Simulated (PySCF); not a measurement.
# One shape, several levels: C4H2 (1,3-butadiyne)

Wanted: a comparison of 6 runs (HF/STO-3G, PBE/aug-cc-pVDZ, SVWN5/aug-cc-pVDZ, r2SCAN/aug-cc-pVDZ, revPBE/aug-cc-pVDZ, wB97M-V/aug-cc-pVDZ) of C4H2 (1,3-butadiyne). Input form: a Python script.

The results are computed with PySCF 2.14.0.

3 further runs of the same task are left out: 3 set aside as unsound or not needed.

## Step 1: Starting point

The species is C4H2 (6 atoms), meant as a singlet with charge 0. SMILES: `C#CC#C`. One bond was lengthened or shortened from a relaxed shape.

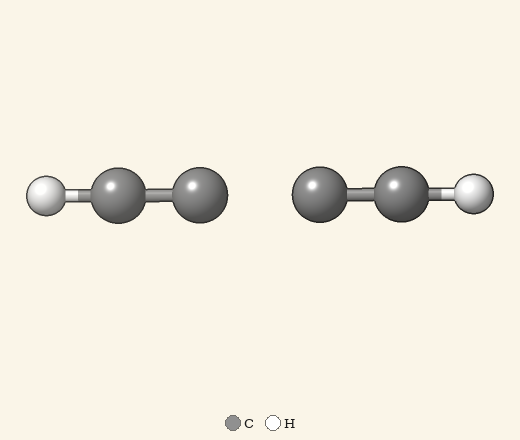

The structure, seen from a chosen angle (carbon grey, hydrogen white).

## Step 2: A single-point energy at HF/STO-3G (run 1)

Input file geometry.xyz:

```xyz
6

C      1.726976    -1.341271     0.699359
C      0.820806    -0.637611     0.332379
C     -0.513080     0.398350    -0.207780
C     -1.419150     1.102170    -0.574710
H      2.527726    -1.963011     1.023619
H     -2.219770     1.724120    -0.898890
```

Input file run.py:

```python
from pyscf import gto

mol = gto.Mole()
mol.atom = 'geometry.xyz'
mol.max_memory = 1860
mol.basis = 'sto-3g'
mol.verbose = 3
mol.build()

mf = mol.RHF()
mf.conv_tol = 1e-10
mf.kernel()
if not mf.converged:
    mf = mf.newton().run(mf.mo_coeff, mf.mo_occ)

etot = mf.e_tot
print('E(%s) = %.9f' % ('HF', etot))
```

Started as:

```
$ OMP_NUM_THREADS=1 python run.py
```

Output:

```text
converged SCF energy = -150.515626547921
E(HF) = -150.515626548
```

Run time: 0.82 s. Hardware: 1 thread of Arm Neoverse V1, shared host; peak memory 0.12 GiB.

## Step 3: The energy at PBE/aug-cc-pVDZ (run 2)

Input file start.xyz:

```xyz
6

C      1.726976    -1.341271     0.699359
C      0.820806    -0.637611     0.332379
C     -0.513080     0.398350    -0.207780
C     -1.419150     1.102170    -0.574710
H      2.527726    -1.963011     1.023619
H     -2.219770     1.724120    -0.898890
```

Input file job.py:

```python
from pyscf import gto, dft

molecule = gto.M(
    atom='start.xyz',
    spin=0,
    charge=0,
    max_memory=1860,
    verbose=3,
    basis='aug-cc-pvdz',
)

calc0 = dft.RKS(molecule)
calc0.xc = 'pbe'
calc0.grids.level = 5
calc0.conv_tol = 1e-10
calc0.kernel()
if not calc0.converged:
    calc0 = calc0.newton().run(calc0.mo_coeff, calc0.mo_occ)

e_tot = calc0.e_tot
print('Final energy', e_tot)
```

Started as:

```
$ OMP_NUM_THREADS=1 python job.py
```

Output:

```text
converged SCF energy = -153.224550155514
Final energy -153.2245501555143
```

Run time: 18 s. Hardware: 1 thread of Arm Neoverse V1, shared host; peak memory 0.56 GiB.

## Step 4: The energy at SVWN5/aug-cc-pVDZ (run 3)

Input file input.py:

```python
from pyscf import gto, dft

mol = gto.M(
    atom='''
C        1.726976      -1.341271       0.699359
C        0.820806      -0.637611       0.332379
C       -0.513080       0.398350      -0.207780
C       -1.419150       1.102170      -0.574710
H        2.527726      -1.963011       1.023619
H       -2.219770       1.724120      -0.898890
''',
    charge=0,
    max_memory=1860,
    verbose=4,
    basis='aug-cc-pvdz',
    spin=0,
)

calc0 = dft.RKS(mol)
calc0.xc = 'svwn'
calc0.grids.level = 5
calc0.conv_tol = 1e-10
calc0.kernel()
if not calc0.converged:
    calc0 = calc0.newton().run(calc0.mo_coeff, calc0.mo_occ)

energy = calc0.e_tot
print('Final energy', energy)
```

Started as:

```
$ OMP_NUM_THREADS=1 python input.py
```

Output:

```text
PySCF version 2.14.0

[... 76 lines left out ...]
converged SCF energy = -151.983650899252
Final energy -151.98365089925193
```

Wall time 13 s (1 thread of Arm Neoverse V1, shared host); peak memory 0.38 GiB.

Runs 4 to 5 aren't shown in full; the table further down has their settings and results.

## Step 5: A single-point energy at wB97M-V/aug-cc-pVDZ (run 6)

Input file run.py:

```python
from pyscf import gto, dft

system = gto.Mole()
system.atom = [
    ('C', (1.726976, -1.341271, 0.699359)),
    ('C', (0.820806, -0.637611, 0.332379)),
    ('C', (-0.513080, 0.398350, -0.207780)),
    ('C', (-1.419150, 1.102170, -0.574710)),
    ('H', (2.527726, -1.963011, 1.023619)),
    ('H', (-2.219770, 1.724120, -0.898890)),
]
system.spin = 0
system.charge = 0
system.verbose = 3
system.max_memory = 1860
system.basis = 'aug-cc-pvdz'
system.build()

myscf = dft.RKS(system)
myscf.xc = 'wb97m-v'
myscf.nlcgrids.level = 1
myscf.grids.level = 5
myscf.conv_tol = 1e-10
myscf.kernel()
if not myscf.converged:
    myscf = myscf.newton().run(myscf.mo_coeff, myscf.mo_occ)

energy = myscf.e_tot
print('E(%s) = %.9f' % ('WB97M-V', energy))
```

Started as:

```
$ OMP_NUM_THREADS=1 python run.py
```

Output:

```text
converged SCF energy = -153.365945432305
E(WB97M-V) = -153.365945432
```

Wall time 76 s (1 thread of Arm Neoverse V1, shared host); peak memory 0.62 GiB.

## Step 6: All runs side by side

```tsv
run	level	integration grid	nlc grid	energy (Eh)	dipole moment (D)	HOMO energy (eV)	LUMO energy (eV)	wall time
1	HF/STO-3G	–	–	-150.515627	0.00	-9.09	8.40	0.82 s
2	PBE/aug-cc-pVDZ	5	–	-153.224550	0.00	-7.11	-1.41	18 s
3	SVWN5/aug-cc-pVDZ	5	–	-151.983651	0.00	-7.28	-1.64	13 s
4	r2SCAN/aug-cc-pVDZ	5	–	-153.323356	0.00	-7.35	-1.20	40 s
5	revPBE/aug-cc-pVDZ	5	–	-153.393238	0.00	-7.04	-1.35	18 s
6	wB97M-V/aug-cc-pVDZ	5	1	-153.365945	0.00	-10.55	0.48	76 s
```

## Step 7: Summary of results

```
            quantity          value
 run 6: total energy  -153.36595 Eh
run 6: dipole moment         0.00 D
  run 6: HOMO energy      -10.55 eV
  run 6: LUMO energy        0.48 eV
run 6: HOMO–LUMO gap       11.03 eV
```

The HOMO–LUMO gap runs from 5.64 eV (SVWN5/aug-cc-pVDZ) to 17.49 eV (HF/STO-3G). The two ends differ in method and basis. Totals of different functionals can't be ranked against each other. In run 1 the basis is minimal, so the values are rough. All runs together took 2.7 min, the longest 76 s.
